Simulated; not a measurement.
# Charge states of C_In in InP

C on an In site (C_In) in InP (F4̄3m), in a supercell of 54 atoms. The energies are r²SCAN results of an electronic-structure code. Formation energies are given with chemical potentials of the pure elements. For In that is the In-rich limit. Other conditions shift all charge states alike, by an amount that depends on the compounds of C too. Each straight piece belongs to one charge state, whose charge is the slope; dots mark the transition levels.

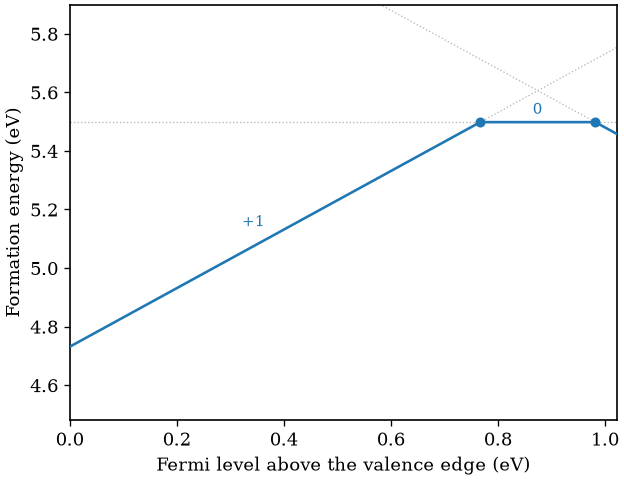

## Read from the plot

1. Which charge state is the lowest with the Fermi level 0.6 eV above the valence edge, and what does the defect cost there?
2. Where is the level ε(0/−1)?
3. Does it act as a donor or an acceptor when the Fermi level is in the middle of the gap?

## Answers

1. +1, at 5.33 eV.
2. 0.98 eV above the valence edge, which is 0.04 eV below the conduction edge.
3. As a donor: it is positively charged.

Levels within about 0.2 eV of a band edge can't be told from shallow ones in a cell of 54 atoms. Charge states from +1 to −1 were run. The corrections for finite cell size reach 0.29 eV. The gap is 1.02 eV in r²SCAN, as a rule still less than the measured one. The chemical potential of C is that of the pure element; where a compound with the host's elements holds it more firmly, the true limit is lower, which raises all these energies alike and leaves the levels alone.

Unless a measurement is named, the values are calculated.

Measured cost of this study's runs, whether or not they are used above, all on 8 threads of AMD EPYC 7R13 (Zen 3), shared host:

| run | level | formula | atoms | charge | k-mesh | cutoff | runs | wall time |
| --- | --- | --- | --- | --- | --- | --- | --- | --- |
| relaxation of atoms | r2SCAN | In26P27C | 54 | -1 | 2×2×2 | 500 eV | 1 | 6.4 min |
| relaxation of atoms | r2SCAN, spin-polarised | In26P27C | 54 | 0 | 2×2×2 | 500 eV | 1 | 17 min |
| relaxation of atoms | r2SCAN | In26P27C | 54 | +1 | 2×2×2 | 500 eV | 1 | 11 min |
| relaxation of atoms | r2SCAN, spin-polarised | In26P27C | 54 | -1 | 2×2×2 | 500 eV | 1 | 25 min |
| relaxation of atoms | r2SCAN, spin-polarised | In26P27C | 54 | +1 | 2×2×2 | 500 eV | 1 | 13 min |
| relaxation of atoms | r2SCAN | InP | 2 | 0 | 6×6×6 | 500 eV | 1 | 1.8 s |
| SCF, from a saved state | r2SCAN | In26P27C | 54 | -1 | 2×2×2 | 500 eV | 1 | 54 s |
| SCF, from a saved state | r2SCAN, spin-polarised | In26P27C | 54 | 0 | 2×2×2 | 500 eV | 4 | 2.7 to 3.4 min each |
| SCF and fields at the nuclei, from a saved state | r2SCAN, spin-polarised | In26P27C | 54 | 0 | 2×2×2 | 500 eV | 1 | 1.9 min |
| SCF, from a saved state | r2SCAN | In26P27C | 54 | +1 | 2×2×2 | 500 eV | 1 | 60 s |
| SCF and fields at the nuclei, from a saved state | r2SCAN, spin-polarised | In26P27C | 54 | -1 | 2×2×2 | 500 eV | 1 | 1.8 min |
| SCF and fields at the nuclei, from a saved state | r2SCAN, spin-polarised | In26P27C | 54 | +1 | 2×2×2 | 500 eV | 1 | 92 s |
| SCF and bands | r2SCAN | InP | 2 | 0 | 6×6×6 | 500 eV | 1 | 1.9 s |
| place-levels (post-processing) | r2SCAN | In26P27C | 54 | 0 | – | – | 1 | 0.66 s |

Each time is that of one step. Some steps read the files of earlier runs, which need not all be listed here.
